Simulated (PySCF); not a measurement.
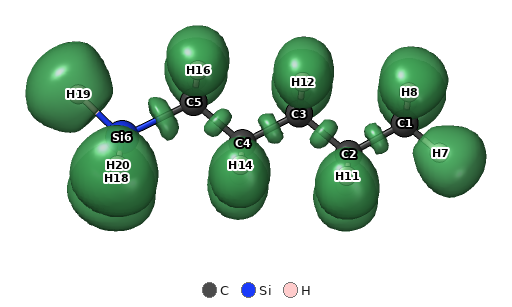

Figure 1: C5H14Si (SMILES CCCCC[SiH3]). Isosurface of the ELF at 0.85 (green), seen across its widest extent. Core shells and regions of very low density are left out.

Geometry: GFN2-xTB, NEB image 0 of 0 to 8.

The calculation used PySCF, PBE0/pcSseg-1, SCF density, gas phase, non-relativistic.

```csv
atom,x (Å),y (Å),z (Å)
C,-3.2655,-0.1069,0.0711
C,-1.9048,0.5328,0.3195
C,-0.7711,-0.3251,-0.2372
C,0.6057,0.2931,-0.0017
C,1.7255,-0.5784,-0.5645
Si,3.4580,0.1538,-0.2936
H,-4.0638,0.5140,0.4714
H,-3.3188,-1.0841,0.5465
H,-3.4346,-0.2380,-0.9956
H,-1.8748,1.5198,-0.1483
H,-1.7585,0.6723,1.3931
H,-0.8057,-1.3126,0.2306
H,-0.9224,-0.4658,-1.3107
H,0.7573,0.4345,1.0714
H,0.6413,1.2806,-0.4687
H,1.6676,-1.5676,-0.1044
H,1.5523,-0.7298,-1.6325
H,3.5470,1.4602,-0.9502
H,4.4555,-0.7522,-0.8665
H,3.7047,0.3103,1.1419
```

What do the ELF domains correspond to?

Answer. The surface consists of four regions between bonded C–C atoms (shared pairs), one region between bonded C–Si atoms (shared pairs) and 14 regions around hydrogen nuclei.

Values along some short contacts:
C–C (1.52 Å): the ELF peaks at about 0.95 between the atoms, as expected for a covalent bond. C–Si (1.90 Å): the ELF peaks at about 0.95 between the atoms (a shared electron pair).

Timing: the PBE0/pcSseg-1 NMR shielding run behind this (20 atoms in its input) needed 28 s (wall time) on one thread of Arm Neoverse V1, with a peak memory of 0.83 GiB. The host was shared, so the time is rough.
